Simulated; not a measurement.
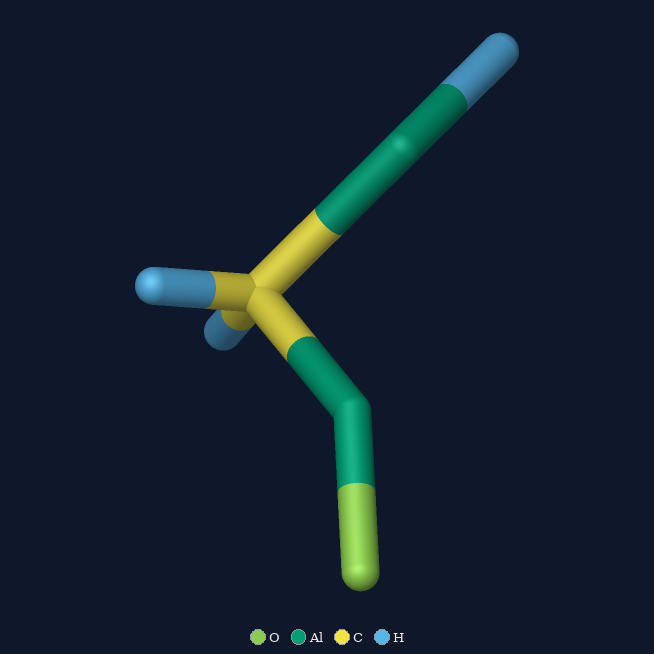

State: charge −1, singlet. Computed geometry: PBE0-D4/def2-TZVPD optimisation. No frequency run is at hand to confirm it as a minimum. Method: RKS PBE0-D4/def2-TZVPPD.

Estimate the HOMO energy (Kohn–Sham orbital).

−1.05 eV.

Estimate the dispersion correction.

−12.6 kJ/mol.

Cost: a run of the PBE0-D4/def2-TZVPPD calculation behind this (7 atoms in its input) took 4 s (wall time) on 2 threads of Arm Neoverse V2. The host was shared, so the time is rough. The program was a development build.
